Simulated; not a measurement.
## Ru/1 ML Ni on Ru(0001), hcp site, 2 substrate layers: which magnetic order is lowest

A self-consistent run ends on one state, which hangs on the start. Several orders of Ru/1 ML Ni on Ru(0001), hcp site, 2 substrate layers are therefore started and their energies compared.

Method: PBE; plane-wave spin-polarised DFT, collinear, PAW, relaxation of atoms; PAW set soft_1.

## (1) The starting structure

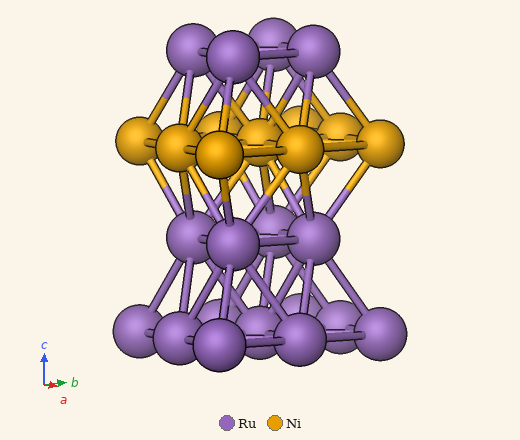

The cell as given, from the side, with the c axis up (ruthenium purple, nickel orange). 2×2×1 cells are drawn. Some periodic images of atoms are drawn too.

The cell holds 4 atoms: 3 Ru and 1 Ni. Cell: a = 2.706 Å, b = 2.706 Å, c = 20.280 Å, α = 90.0°, β = 90.0°, γ = 120.0°. pseudomorphic film on the measured substrate lattice, hard-sphere layer spacings, unrelaxed, 14 A of vacuum. Vacuum lies along c.

## (2) Coarse relaxation

The atoms that the input leaves free are moved downhill until their forces fall under the threshold; the cell stays fixed.

The input, input.yaml:

```yaml
crystal:
  lattice:
    - [2.7058, 0.0, 0.0]
    - [-1.3529, 2.343292, 0.0]
    - [0.0, 0.0, 20.279877]
  atoms:
    - { symbol: Ru, position: [0.0, 0.0, 0.34517] }
    - { symbol: Ru, position: [0.666667, 0.333333, 0.45074] }
    - { symbol: Ni, position: [0.0, 0.0, 0.552785], spin: 1.0 }
    - { symbol: Ru, position: [0.666667, 0.333333, 0.65483] }
magnetization:
  spin_polarized: true
kpoints:
  mp_grid: { grid: [10, 10, 1] }
hamiltonian:
  xc: pbe
  pseudopotentials: { kind: paw, paw: { folder: soft_1 } }
scf:
  occupations: { method: fermi_dirac, width: 0.05 }
  lower_state_search: "off"
relax:
  adjacent_minimum: "off"
  f_tol: 0.05
  max_steps: 40
```

Started as:

```bash
dft run input.yaml --threads 4 --pin off --max-ram 8192MiB --backend cpu --events-out ev --progress --plain --runs-dir out
```

Numbers of over 12 decimals in the logs are rounded to 6 here.

The program printed:

```text
Warning: the atoms were moved onto the symmetric positions of the space group found under crystal.symmetry.tolerance 1.0e-5 (fractional; no operation is sought that the atoms, as they stand in a round, miss by more than twice it, and no atom is moved by as much as it), and the run uses the moved positions. Before a round's move an operation carried an atom to 1.35e-6 Å from where it should land, the largest such dist [...]
Engine: dft, aarch64-unknown-linux-gnu
Pseudopotentials: kind: paw
Pseudopotential: Ru, paw, valence charge 16, recommended cutoff 420 eV (normal), soft_1/Ru.paw
Pseudopotential: Ni, paw, valence charge 18, recommended cutoff 420 eV (normal), soft_1/Ni.paw
Functional definition: PBE
  parameter kappa = 0.804
  parameter beta = 0.066725
  exchange = pbe_x(kappa = kappa, mu = beta*pi^2/3)
  correlation = pbe_c(beta = beta)
Crystal: 4 atoms, lattice volume = 128.584 Å³
Basis set: ecut = 420 eV, 2533 PW (Γ), exchange–correlation on 40×40×288 points (8 copies of the dense FFT grid, shifted against one another)
Bands: 41, of which v1, the nominal top of the filled ones, is band 33 counted from 1 (32 counted from 0)
Symmetry: 6 space group operations
Space group: P3m1 (ITA 156), of the structure as read, at distance tolerance 5.0e-5 Å
Magnetic group: BNS 156.49 (UNI 1279), of the structure as read, at distance tolerance 5.0e-5 Å
k-points: 14 of 100 (time reversal used)
Non-local potential: Ru, projectors of the file, l = 0: 3, l = 1: 2, l = 2: 2, l = 3: 1
Non-local potential: Ni, projectors of the file, l = 0: 3, l = 1: 2, l = 2: 3, l = 3: 1
PAW form: soft (Blöchl's): semilocal exchange-correlation on the pseudo side does not see the compensation charge
PAW one-centre angular grid: Ru, 590 points (default); XC on 64 Gauss nodes
PAW one-centre angular grid: Ni, 590 points (default); XC on 64 Gauss nodes
Initial density: superposition of atomic densities (neutral atoms: chi_scale 0, normalization atom)
Starting moments: Σ|m| = 1 μB on 1 of 4 sites
Initial wavefunctions: pseudopotential atomic-orbital guess
Functional: x = pbe(κ = 0.804, μ = 0.219515), c = pbe(β = 0.066725)
SCF iter   1: F=—  HF=-23478.424920 eV  |F-HF|=—  |Δ(HF+E_count)|=         —  Δρ=1.06e-1 (↑5.02e-2 ↓1.06e-1)  dr2=6.56e1  dr2_m=1.55e0  M=0.131 μB ∫|m|=0.162 μB  β_m=0.30  ethr=3.10e-3  ⟨swp⟩=9.6  Hψ=5297  notcnv=0  defer=3
preconditioner: auto → LDOS  [metal: Δε(μ)=0.089 eV  Ē_g=6.007 eV  σ=0.050 eV  W_gap=0.39  n_scr=14 (ndim 8)  ℏωp=19.1 eV  f_vac=0.513  D(μ)=5.35/eV (n_scr^D=34)]
spin=Collinear: LDOS preconditioning applied to the charge; magnetization (m = ρ↑ − ρ↓) channel mixes plain (no charge-response kernel on spin).
SCF iter   2: F=—  HF=-23474.744257 eV  |F-HF|=—  |Δ(HF+E_count)|=    3.68e0  Δρ=6.40e-2 (↑2.87e-2 ↓6.40e-2)  dr2=2.51e1  dr2_m=5.93e-1  M=0.224 μB ∫|m|=0.247 μB  β_m=0.30  ethr=3.10e-3  ⟨swp⟩=2.4  Hψ=2240  notcnv=0  defer=16
SCF iter   3: F=—  HF=-23473.868001 eV  |F-HF|=—  |Δ(HF+E_count)|=   8.76e-1  Δρ=7.35e-2 (↑5.75e-2 ↓7.35e-2)  dr2=4.22e1  dr2_m=8.01e-2  M=0.620 μB ∫|m|=0.780 μB  β_m=1.00  ethr=3.10e-3  ⟨swp⟩=2.7  Hψ=2318  notcnv=0  defer=16
SCF iter   4: F=—  HF=-23473.350195 eV  |F-HF|=—  |Δ(HF+E_count)|=   5.18e-1  Δρ=2.00e-2 (↑1.03e-2 ↓2.00e-2)  dr2=8.13e-1  dr2_m=1.87e-1  M=0.416 μB ∫|m|=0.532 μB  β_m=0.30  ethr=3.10e-3  ⟨swp⟩=2.2  Hψ=1569  notcnv=0  defer=15
SCF iter   5: F=—  HF=-23473.387326 eV  |F-HF|=—  |Δ(HF+E_count)|=   3.71e-2  Δρ=1.54e-2 (↑1.54e-2 ↓9.58e-3)  dr2=1.89e0  dr2_m=1.47e-2  M=0.534 μB ∫|m|=0.670 μB  β_m=1.00  ethr=1.23e-3  ⟨swp⟩=2.0  Hψ=1422  notcnv=0  defer=15
SCF iter   6: F=—  HF=-23473.420915 eV  |F-HF|=—  |Δ(HF+E_count)|=   3.36e-2  Δρ=9.21e-3 (↑9.21e-3 ↓7.04e-3)  dr2=7.18e-1  dr2_m=2.18e-3  M=0.553 μB ∫|m|=0.694 μB  β_m=0.30  ethr=1.23e-3  ⟨swp⟩=1.9  Hψ=1339  notcnv=0  defer=16
[...]
iter 16 did not close the SCF: its close was put off for a magnetic moment that had not settled (scf_convergence_deferred on its scf_iter line)
SCF iter  16: F=-23473.417199 eV  HF=-23473.417200 eV  |F-HF|=9.77e-7  |Δ(HF+E_count)|=   6.76e-6  Δρ=4.84e-5 (↑4.34e-5 ↓4.84e-5)  dr2=2.32e-6  dr2_m=1.99e-6  M=0.421 μB ∫|m|=0.493 μB  β_m=0.93  ethr=1.41e-8  ⟨swp⟩=2.0  Hψ=3788  notcnv=0
iter 17 did not close the SCF: its close was put off for a magnetic moment that had not settled (scf_convergence_deferred on its scf_iter line)
SCF iter  17: F=-23473.417199 eV  HF=-23473.417202 eV  |F-HF|=3.44e-6  |Δ(HF+E_count)|=   1.93e-6  Δρ=5.88e-5 (↑5.88e-5 ↓3.08e-5)  dr2=4.32e-6  dr2_m=1.50e-6  M=0.419 μB ∫|m|=0.490 μB  β_m=0.95  ethr=3.51e-9  ⟨swp⟩=1.6  Hψ=3450  notcnv=0
iter 18 did not close the SCF: its close was put off for a magnetic moment that had not settled (scf_convergence_deferred on its scf_iter line)
SCF iter  18: F=-23473.417204 eV  HF=-23473.417204 eV  |F-HF|=2.57e-7  |Δ(HF+E_count)|=   1.78e-6  Δρ=2.70e-5 (↑2.50e-5 ↓2.70e-5)  dr2=6.62e-7  dr2_m=7.54e-7  M=0.414 μB ∫|m|=0.482 μB  β_m=0.97  ethr=3.51e-9  ⟨swp⟩=2.0  Hψ=3838  notcnv=0
iter 19 did not close the SCF: its close was put off for a magnetic moment that had not settled (scf_convergence_deferred on its scf_iter line)
SCF iter  19: F=-23473.417204 eV  HF=-23473.417205 eV  |F-HF|=5.46e-7  |Δ(HF+E_count)|=   9.42e-7  Δρ=2.36e-5 (↑2.36e-5 ↓2.00e-5)  dr2=9.74e-7  dr2_m=3.94e-7  M=0.412 μB ∫|m|=0.480 μB  β_m=0.97  ethr=1.00e-9  ⟨swp⟩=2.0  Hψ=3628  notcnv=0
SCF iter  20: F=-23473.417205 eV  HF=-23473.417205 eV  |F-HF|=5.14e-7  |Δ(HF+E_count)|=   4.65e-7  Δρ=1.58e-5 (↑1.44e-5 ↓1.58e-5)  dr2=6.47e-7  dr2_m=1.83e-7  M=0.410 μB ∫|m|=0.478 μB  ethr=1.00e-9  ⟨swp⟩=1.4  Hψ=3379  notcnv=0
SCF 1 converged in 20 iterations: F = -23473.417205 eV  dr2 = 6.47e-7
[...]
relax step   1: F+E_penalty+E_count = -23473.41720498 eV  Δ(F+E_penalty+E_count) = +0.000e0 eV  max|allowed force component| = 1.106e0 eV/Å  Δτ_max = 0.0000 Å  (20 SCF iters, dr2 threshold 6.25e-5 eV, accepted)
[...]
relax step   2: F+E_penalty+E_count = -23473.44854938 eV  Δ(F+E_penalty+E_count) = -3.134e-2 eV  max|allowed force component| = 1.199e0 eV/Å  Δτ_max = 0.1592 Å  (13 SCF iters, dr2 threshold 7.64e-5 eV, accepted)
[...]
relax step   4: F+E_penalty+E_count = -23473.49584485 eV  Δ(F+E_penalty+E_count) = -5.427e-4 eV  max|allowed force component| = 3.976e-3 eV/Å  Δτ_max = 0.0068 Å  (14 SCF iters, accepted)
SCF converged after 14 iterations
Magnetization: 0.3008 μB (33.1504 up, 32.8496 down)
Absolute magnetization: 0.3413 μB (∫|ρ↑−ρ↓|, with the PAW one-centre terms)
Spin contamination: 0.0167 ħ² per cell (⟨S²⟩ above its minimum at these occupations)
Per-site moments (μB) at R_I (Å): [(-0.010199, 1.057432), (0.00861515, 1.057432), (0.179389, 1.048173), (0.114554, 1.048173)]
Free energy (F): -23473.495845 eV
Harris-Foulkes:  -23473.495845 eV  (|F-HF|=1.09e-11)
Internal energy: -23473.448613 eV  (E = F + TS)
E sigma→0 (E₀):  -23473.472229 eV
Entropy (-TS):   -0.047232 eV (-11.808 meV/atom)
Fermi energy:    5.957881 eV
--- Per-component energies (eV) ---
  E_band       = -1494.003520
  E_kinetic    = 1711.715208
  E_local      = -84964.109521  (includes V_loc(G=0)·N_el)
  E_nonlocal   = 1124.607164
  E_hartree    = 41437.632850
  E_xc         = -618.303732
  E_vxc        = -784.288949  (∫ρ·V_xc dr)
  E_paw        = -12161.466720  (= ΣΔE_a)
  E_vpaw       = -1457.196446  (= ΣTr[D̂ρ^β])
  E_aug_tail   = 0.002925  (compensation charges beyond the density's cutoff)
  E_ewald      = 29996.473213
  E_smearing   = -0.047232  (= −TS)
  E_closure    = -0.000000  (closes the sum)
  Σ components = -23473.495845   (vs F -23473.495845, Δ=0.00e0)
--- Forces (eV/Å), atoms counted from 1 ---
  atom   1  Ru     0.00000000     0.00000000    -0.00033829
  atom   2  Ru     0.00000000    -0.00000000    -0.00278730
  atom   3  Ni     0.00000000    -0.00000000    -0.00084623
  atom   4  Ru     0.00000000    -0.00000000     0.00397784
  max |Σ_I F_I| component: 6.03e-6 eV/Å
--- Relaxed structure (4 steps of the walk, 4 accepted, 0 SCFs on fresh bases) ---
  F+E_penalty+E_count = -23473.49584485 eV   max|allowed force component| = 3.976e-3 eV/Å
  atoms:
    - { symbol: Ru, position: [-2.7755575615628914e-17, 1.850372590034581e-17, 0.349766] }
    - { symbol: Ru, position: [0.666667, 0.333333, 0.449987] }
    - { symbol: Ni, position: [-2.7755575615628914e-17, 1.850372590034581e-17, 0.552475] }
    - { symbol: Ru, position: [0.666667, 0.333333, 0.651296] }
```

Wall time 22 s (4 threads of Arm Neoverse V2, shared host); peak memory 0.47 GiB; 82 s of CPU time.

Step by step:

```
step  energy less that of the first step (eV)  largest force component (eV/Å)
   1                                   0.0000                          1.1056
   2                                  -0.0313                          1.1991
   3                                  -0.0781                          0.0893
   4                                  -0.0786                          0.0040
```

The run keeps the 6 symmetry operations that it works with, so distortions that break them were not tested.

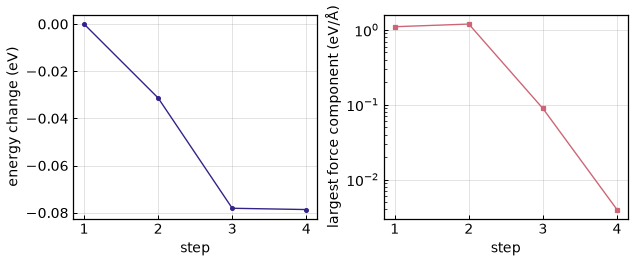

Energy and largest force along the relaxation.

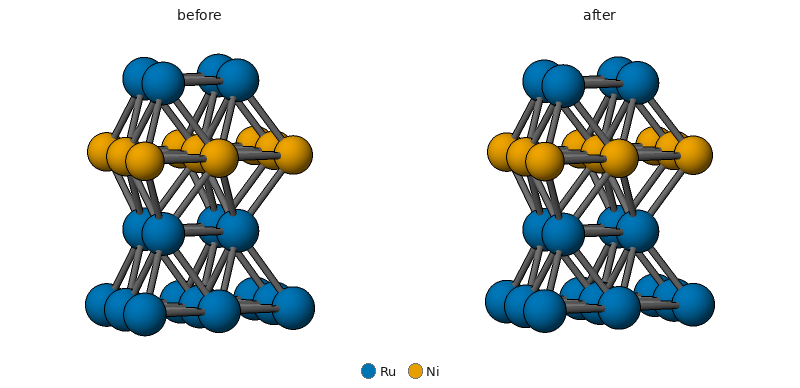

The structure before and after the relaxation, drawn at the same scale.

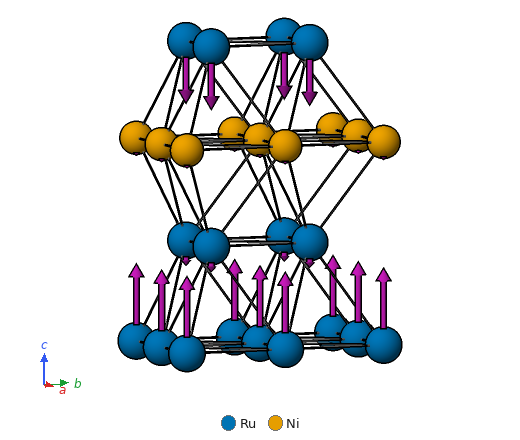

Displacements in the relaxation, exaggerated; the longest in the cell stands for 0.09 Å. 2×2×1 cells are drawn. Some periodic images of atoms are drawn too.

The atoms that moved most (Å):

```csv
atom,dx,dy,dz,length
Ru1,0.000,0.000,0.093,0.093
Ru4,0.000,0.000,-0.072,0.072
Ru2,0.000,0.000,-0.015,0.015
Ni3,0.000,0.000,-0.006,0.006
```

Final coordinates:

```xyz
4
Lattice="2.7058 0.0000 0.0000 -1.3529 2.3433 0.0000 0.0000 0.0000 20.2799" Properties=species:S:1:pos:R:3
Ru    0.0000    0.0000    7.0932
Ru    1.3529    0.7811    9.1257
Ni    0.0000    0.0000   11.2041
Ru    1.3529    0.7811   13.2082
```

The relaxation ends 20 meV an atom lower, with a largest force component of 0.0040 eV/Å.

## (3) Relaxation

Starting from the last geometry, the atoms are relaxed further.

input.yaml, the sections that differ from step 2:

```yaml
crystal:
  lattice:
    - [2.70580027, 0.0, 0.0]
    - [-1.35290013, 2.34329177, 0.0]
    - [0.0, 0.0, 20.279877]
  atoms:
    - { symbol: Ru, position: [0.0, 0.0, 0.3497665] }
    - { symbol: Ru, position: [0.66666667, 0.33333333, 0.44998745] }
    - { symbol: Ni, position: [0.0, 0.0, 0.55247485], spin: 1.0 }
    - { symbol: Ru, position: [0.66666667, 0.33333333, 0.6512962] }
kpoints:
  mp_grid: { grid: [14, 14, 1] }
relax:
  adjacent_minimum: "off"
  f_tol: 0.01
  max_steps: 60
# magnetization, hamiltonian, scf: as in step 2
```

The program printed:

```text
[...]
Crystal: 4 atoms, lattice volume = 128.584 Å³
Basis set: ecut = 420 eV, 2533 PW (Γ), exchange–correlation on 40×40×288 points (8 copies of the dense FFT grid, shifted against one another)
Bands: 41, of which v1, the nominal top of the filled ones, is band 33 counted from 1 (32 counted from 0)
Symmetry: 6 space group operations
[...]
k-points: 24 of 196 (time reversal used)
[...]
Starting moments: Σ|m| = 1 μB on 1 of 4 sites
[...]
SCF iter   1: F=—  HF=-23478.474481 eV  |F-HF|=—  |Δ(HF+E_count)|=         —  Δρ=1.05e-1 (↑4.99e-2 ↓1.05e-1)  dr2=6.50e1  dr2_m=1.55e0  M=0.092 μB ∫|m|=0.139 μB  β_m=0.30  ethr=3.10e-3  ⟨swp⟩=9.4  Hψ=9161  notcnv=0  defer=2
[...]
SCF iter  20: F=-23473.456168 eV  HF=-23473.456168 eV  |F-HF|=5.28e-8  |Δ(HF+E_count)|=   2.31e-8  Δρ=4.61e-6 (↑3.85e-6 ↓4.61e-6)  dr2=8.69e-8  dr2_m=1.16e-8  M=0.730 μB ∫|m|=0.779 μB  ethr=1.82e-9  ⟨swp⟩=2.5  Hψ=6609  notcnv=0
SCF 1 converged in 20 iterations: F = -23473.456168 eV  dr2 = 8.69e-8
[...]
relax step   1: F+E_penalty+E_count = -23473.45616833 eV  Δ(F+E_penalty+E_count) = +0.000e0 eV  max|allowed force component| = 1.064e-1 eV/Å  Δτ_max = 0.0000 Å  (20 SCF iters, dr2 threshold 2.50e-6 eV, accepted)
[...]
relax step   2: F+E_penalty+E_count = -23473.45654978 eV  Δ(F+E_penalty+E_count) = -3.814e-4 eV  max|allowed force component| = 3.853e-2 eV/Å  Δτ_max = 0.0082 Å  (12 SCF iters, dr2 threshold 7.08e-7 eV, accepted)
[...]
relax step   3: F+E_penalty+E_count = -23473.45661720 eV  Δ(F+E_penalty+E_count) = -6.743e-5 eV  max|allowed force component| = 1.906e-3 eV/Å  Δτ_max = 0.0029 Å  (12 SCF iters, accepted)
SCF converged after 12 iterations
Magnetization: 0.7441 μB (33.3720 up, 32.6280 down)
Absolute magnetization: 0.7917 μB (∫|ρ↑−ρ↓|, with the PAW one-centre terms)
[...]
Per-site moments (μB) at R_I (Å): [(-0.00967024, 1.060230), (0.026679, 1.060230), (0.348294, 1.047810), (0.335171, 1.047810)]
Free energy (F): -23473.456617 eV
[...]
Internal energy: -23473.403237 eV  (E = F + TS)
E sigma→0 (E₀):  -23473.429927 eV
Entropy (-TS):   -0.053380 eV (-13.345 meV/atom)
Fermi energy:    5.943234 eV
[...]
--- Forces (eV/Å), atoms counted from 1 ---
  atom   1  Ru    -0.00000000     0.00000000    -0.00021724
  atom   2  Ru     0.00000000     0.00000000     0.00168512
  atom   3  Ni     0.00000000    -0.00000000    -0.00189558
  atom   4  Ru    -0.00000000     0.00000000     0.00046884
  max |Σ_I F_I| component: 4.11e-5 eV/Å
--- Relaxed structure (3 steps of the walk, 3 accepted, 0 SCFs on fresh bases) ---
  F+E_penalty+E_count = -23473.45661720 eV   max|allowed force component| = 1.906e-3 eV/Å
  atoms:
    - { symbol: Ru, position: [-9.396794152491875e-18, -1.8503717008154228e-17, 0.349505] }
    - { symbol: Ru, position: [0.666667, 0.333333, 0.450148] }
    - { symbol: Ni, position: [-9.208607591957005e-18, -1.8503717008154225e-17, 0.552553] }
    - { symbol: Ru, position: [0.666667, 0.333333, 0.651319] }
```

Run time: 24 s. Hardware: 4 threads; peak memory 0.52 GiB; 94 s of CPU time.

Relaxation path:

| step | energy less that of the first step (eV) | largest force component (eV/Å) |
| --- | --- | --- |
| 1 | 0.0000 | 0.1064 |
| 2 | -0.0004 | 0.0385 |
| 3 | -0.0004 | 0.0019 |

The run keeps the 6 symmetry operations that it works with, so distortions that break them were not tested.

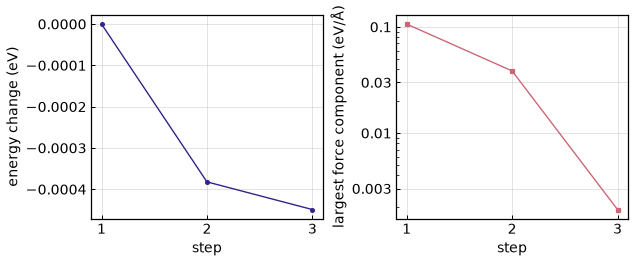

Energy and largest force along the relaxation.

Final coordinates:

```xyz
4
Lattice="2.7058 0.0000 0.0000 -1.3529 2.3433 0.0000 0.0000 0.0000 20.2799" Properties=species:S:1:pos:R:3
Ru    0.0000    0.0000    7.0879
Ru    1.3529    0.7811    9.1289
Ni    0.0000    0.0000   11.2057
Ru    1.3529    0.7811   13.2087
```

From the first step to the last the energy fell by 0.000 eV, and the largest move was 0.005 Å (Ru1).

## (4) Order 1, typed as ferro +

The first start has every moment pointing the same way.

input.yaml, the sections that differ from step 3:

```yaml
crystal:
  lattice:
    - [2.70580027, 0.0, 0.0]
    - [-1.35290013, 2.34329177, 0.0]
    - [0.0, 0.0, 20.279877]
  atoms:
    - { symbol: Ru, position: [0.0, 0.0, 0.34950523] }
    - { symbol: Ru, position: [0.66666667, 0.33333333, 0.4501478] }
    - { symbol: Ni, position: [0.0, 0.0, 0.55255282], spin: 1.0 }
    - { symbol: Ru, position: [0.66666667, 0.33333333, 0.65131915] }
checkpoint:
  write: ground.run
  compress: false
  write_wavefunctions: false
  write_every: 100000
# magnetization, kpoints, hamiltonian, scf: as in step 3
# relax: removed
```

The program printed:

```text
[...]
Crystal: 4 atoms, lattice volume = 128.584 Å³
Basis set: ecut = 420 eV, 2533 PW (Γ)
Bands: 41, of which v1, the nominal top of the filled ones, is band 33 counted from 1 (32 counted from 0)
Symmetry: 6 space group operations
[...]
k-points: 24 of 196 (time reversal used)
[...]
Starting moments: Σ|m| = 1 μB on 1 of 4 sites
[...]
SCF iter   1: F=—  HF=-23478.477971 eV  |F-HF|=—  |Δ(HF+E_count)|=         —  Δρ=1.06e-1 (↑4.99e-2 ↓1.06e-1)  dr2=6.53e1  dr2_m=1.55e0  M=0.091 μB ∫|m|=0.139 μB  β_m=0.30  ethr=3.10e-3  ⟨swp⟩=9.3  Hψ=9142  notcnv=0  defer=2
[...]
SCF iter  26: F=-23473.456601 eV  HF=-23473.456601 eV  |F-HF|=5.16e-9  |Δ(HF+E_count)|=   2.06e-9  Δρ=1.22e-6 (↑1.22e-6 ↓9.15e-7)  dr2=5.68e-9  dr2_m=2.87e-10  M=0.744 μB ∫|m|=0.792 μB  ethr=1.89e-11  ⟨swp⟩=1.4  Hψ=5499  notcnv=0
SCF 1 converged in 26 iterations: F = -23473.456601 eV  dr2 = 5.68e-9
[...]
SCF converged after 26 iterations
Magnetization: 0.7442 μB (33.3721 up, 32.6279 down)
Absolute magnetization: 0.7918 μB (∫|ρ↑−ρ↓|, with the PAW one-centre terms)
[...]
Per-site moments (μB) at R_I (Å): [(-0.00965843, 1.060230), (0.026663, 1.060230), (0.348303, 1.047810), (0.335288, 1.047810)]
Free energy (F): -23473.456601 eV
[...]
Internal energy: -23473.403224 eV  (E = F + TS)
E sigma→0 (E₀):  -23473.429912 eV
Entropy (-TS):   -0.053377 eV (-13.344 meV/atom)
Fermi energy:    5.943279 eV
[...]
```

Wall time 12 s (4 threads); peak memory 0.48 GiB; 47 s of CPU time.

Site moment by atom:

```
atom  site moment (μB)
 Ru1            -0.010
 Ru2             0.027
 Ni3             0.348
 Ru4             0.335
```

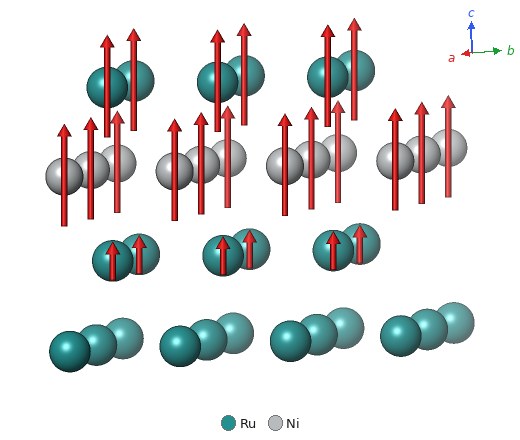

Site moment as arrows, the longest 0.348 μB. Up and down stand for the sign. Arrows give size and sign along the axis of quantisation, drawn up and down the page. Each arrow also spans its atom, so small moments look longer than they are. 2×3×1 cells are drawn. Some periodic images of atoms are drawn too.

The run ends ferromagnetic, with moments up to 0.348 μB.

(Continued in part 2 of 2.)

[Logs and program files are shortened in this print: banners, set-up blocks, solver, clock and traceback lines can be left out without a mark of their own.]

[Logs are printed without paths, hosts, clocks, repeated set-up lines and the standing remarks that a program may print on its own settings, such as how far it seeks lower states.]

[Hosts, paths, dates, database ids (printed as entryN), source tags and the programs' standing remarks are cut or masked in the printed files.]

[Where a cell is said to come from a database of computed structures, the database is the Materials Project.]
